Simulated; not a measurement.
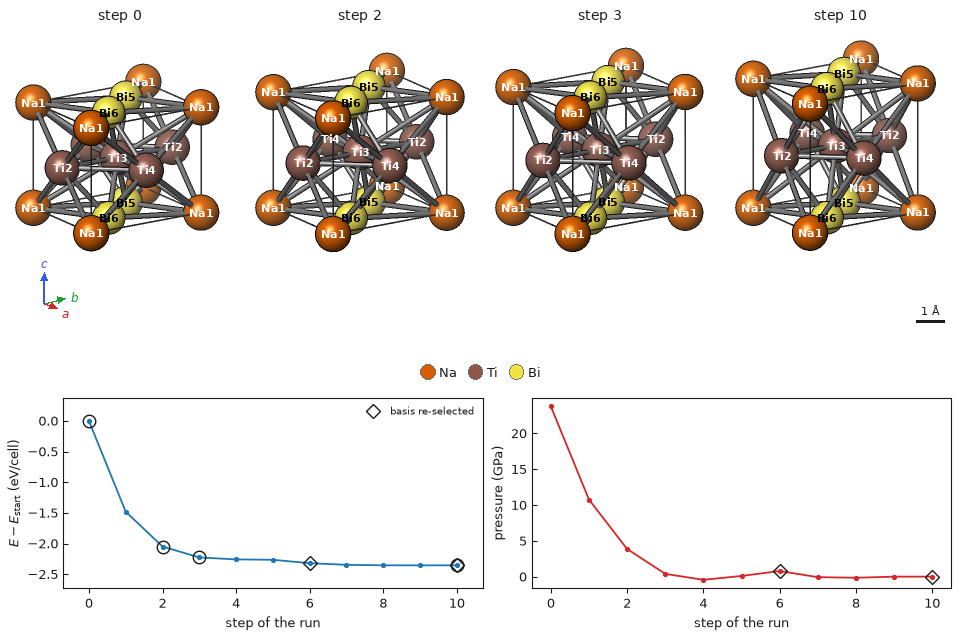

Frames of a relaxation of a crystal of NaTi3Bi2 (built on the ZrCo3B2 type) (coarse preliminary run), marked on the history of the run. A ball-and-stick model of the cell of the calculation, seen slightly off an axis.

Case: ZrCo3B2 type (P6/mmm, No. 191).

Theory: DFT PBE, scalar-relativistic, plane waves, PAW. Set-up: plane-wave cutoff 420 eV; k-point mesh 3 × 3 × 4; occupations gaussian; smearing width 0.1 eV; no spin polarisation; cell and atoms relaxed; force threshold 0.04 eV/Å; at most 70 steps.

Q: What happens along the run?

A: After 8 accepted moves (10 points after the start) the energy has fallen by 2.356 eV per cell of the calculation. All forces vanish by symmetry, so only the cell relaxes. The pressure goes from 23.76 to 0.01 GPa. The SCF was repeated twice at an unchanged geometry on a basis and grid sized afresh for the cell, which shifted the energy by 54.8 meV per cell of the calculation at most. No atom moves by more than 0.005 Å relative to the cell. The volume changes by +17.6 %, with a = b 6.113 → 5.987 Å (−2.1 %), c 3.825 → 4.688 Å (+22.6 %). Near-neighbour distances that change, for instance: Ti2–Bi5 2.602 → 2.913 Å, Na1–Ti2 3.606 → 3.802 Å, Na1–Bi5 3.529 → 3.457 Å, Ti2–Ti3 3.057 → 2.994 Å. The space group stays P6/mmm (No. 191). Energy changes below include the shifts from bases selected anew. From step 0 to 2: volume +17.1 %, energy −2.049 eV per cell of the calculation. From step 2 to 3: volume +2.8 %, energy −0.178 eV per cell of the calculation. From step 3 to 10: volume −2.3 %, energy −0.129 eV per cell of the calculation.

| step | E − E(0), meV/atom | pressure, GPa | volume, Å³/atom | note |
| --- | --- | --- | --- | --- |
| 0 | 0.00 | 23.76 | 20.632 |  |
| 1 | -246.86 | 10.76 | 22.682 |  |
| 2 | -341.52 | 3.87 | 24.152 |  |
| 3 | -371.16 | 0.40 | 24.830 |  |
| 4 | -376.46 | -0.43 | 24.748 |  |
| 5 | -377.55 | 0.11 | 24.414 |  |
| 6 | -386.68 | 0.80 | 24.414 | same geometry, new basis |
| 7 | -391.21 | -0.06 | 24.481 |  |
| 8 | -392.53 | -0.14 | 24.248 |  |
| 9 | -392.63 | 0.01 | 24.260 |  |
| 10 | -392.61 | 0.01 | 24.260 | same geometry, new basis |

Limits of the set-up: the k-point mesh may be coarse for a cell with partly filled bands.

Timing: the PBE cell relaxation behind this (6 atoms in its input) took 44 s of wall time on one thread of Arm Neoverse V2, with a peak memory of 0.43 GiB. Launch command: `dft run input.yaml --threads 1 --pin off --max-ram 2560MiB --backend cpu --events-out ev --progress --plain --runs-dir out`. The host was shared with other jobs. The program was a development build.
